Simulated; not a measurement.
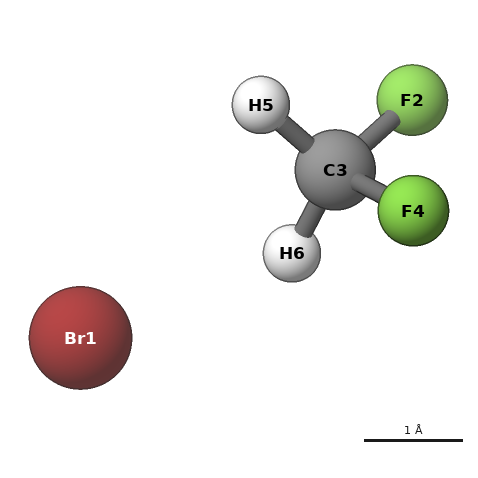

Source: calculation with the program.

Numbered structure. State: charge −1, singlet. Geometry: a pair of rigid molecules at a changed separation.

### How are the neighbours of atom 3 arranged?

C3 has 4 neighbours (F2 at 1.37, F4 at 1.37, H5 at 1.09, H6 at 1.09 Å); the arrangement is tetrahedral.

The PBE-D4/def2-TZVPPD run behind this (6 atoms in its input) needed 0.65 s (wall time) on 4 threads of AMD EPYC 9R45. The host was shared, so the time is rough. The program was a development build.
